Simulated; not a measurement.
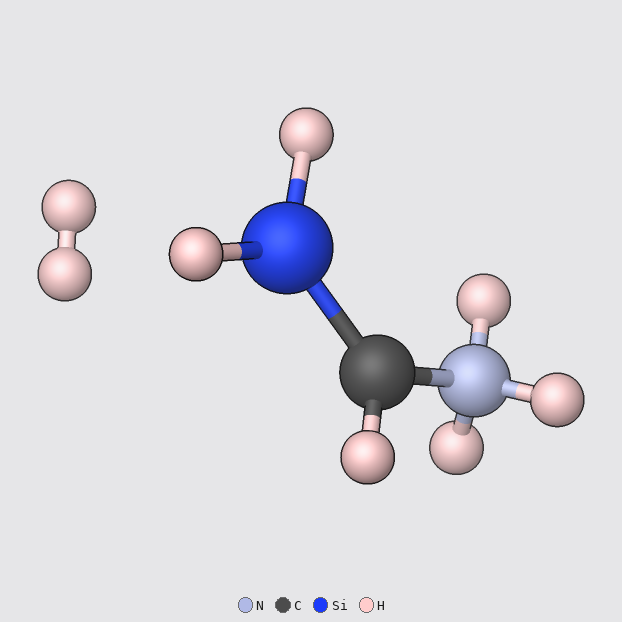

(Drawn from a calculation with the program.)

State: charge +1, singlet.

Identify the structure.

The species is CH8NSi(+). Judged by distances it falls into 2 fragments: CH6NSi, H2. The point group is C1. Coordination: 1 N tetrahedral; 1 C trigonal planar; 1 Si trigonal planar.

Run time: the PBE0-D4/def2-TZVP run behind this (11 atoms in its input) needed 50 s of wall time on 2 threads of Arm Neoverse V2. The host was shared with other jobs. The program was a development build.
